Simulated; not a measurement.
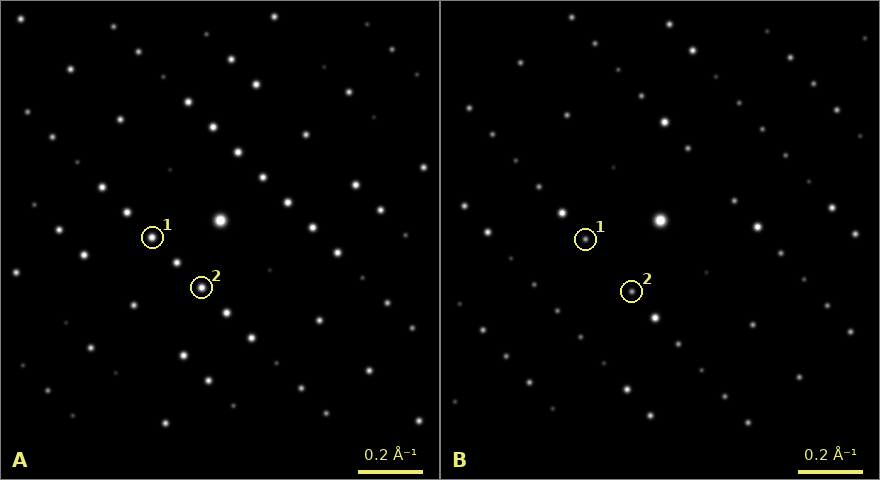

Kinematic electron diffraction patterns (120 kV, B = 0.5 Å², same scale) along [100] of the run's own cell, for the start and the end of one relaxation of VSeO5 with DFT, PAW plane waves, r2scan. k mesh 4×2×4. The start is a generated model structure, and the relaxation ends in the nearest stationary point of its symmetry, not necessarily the ground state. Spot 1 is 0 -1 -1 and spot 2 is 0 1 -1 in both.

Start structure:

```yaml
crystal:
  lattice:
    - [4.13426, 0.00000, 0.00000]
    - [0.00000, 8.97094, 0.00000]
    - [-0.00393, 0.00000, 5.23726]
  atoms:
    - { symbol: V, position: [0.50000, 0.50000, 0.00000] }
    - { symbol: V, position: [0.50000, 0.00000, 0.00000] }
    - { symbol: Se, position: [0.08200, 0.75000, 0.31240] }
    - { symbol: Se, position: [0.91800, 0.25000, 0.68760] }
    - { symbol: O, position: [0.46600, 0.75000, 0.22100] }
    - { symbol: O, position: [0.53400, 0.25000, 0.77900] }
    - { symbol: O, position: [0.98900, 0.60320, 0.13830] }
    - { symbol: O, position: [0.01100, 0.10320, 0.86170] }
    - { symbol: O, position: [0.01100, 0.39680, 0.86170] }
    - { symbol: O, position: [0.98900, 0.89680, 0.13830] }
    - { symbol: O, position: [0.50300, 0.59410, 0.72040] }
    - { symbol: O, position: [0.49700, 0.09410, 0.27960] }
    - { symbol: O, position: [0.49700, 0.40590, 0.27960] }
    - { symbol: O, position: [0.50300, 0.90590, 0.72040] }
```

Which pattern belongs to the start structure, and which to the relaxed one?

A is the start: its cell gives d(1) = 4.523 Å, d(2) = 4.523 Å and an angle of 60.6°. B is the relaxed structure, with d(1) = 4.125 Å (-8.8 %), d(2) = 4.125 Å (-8.8 %) and 54.2°.

Name reflections whose intensity changes strongly on relaxation.

0 0 1 fades out of sight; 0 1 2 comes into sight; 0 2 -2 goes from 78 to 0.7 % of the strongest spot; 0 1 -1 goes from 100 to 13 % of the strongest spot; 0 3 -1 goes from 78 to 10 % of the strongest spot.

What did the relaxation do to the structure and the energy?

The volume changed by -25.4 % to 10.35 Å³ an atom; with the mean shift removed, the atoms moved by up to 0.90 Å relative to the cell; the space group went from P2_1/m (No. 11) to Cmcm (No. 63); the free energy fell by 310 meV an atom. Relaxed cell: a = 3.452 Å, b = 9.057 Å, c = 4.944 Å, α = 90.00°, β = 110.43°, γ = 90.00°.

The run behind this (14 atoms in its input) took 15 min on 2 threads of Arm Neoverse V1, with a peak memory of 1.1 GiB. Launch command: `dft run input.yaml --threads 2 --pin off --max-ram 2560MiB --backend cpu --events-out ev --progress --plain --runs-dir out`. The host was shared with other jobs. The program was a development build.
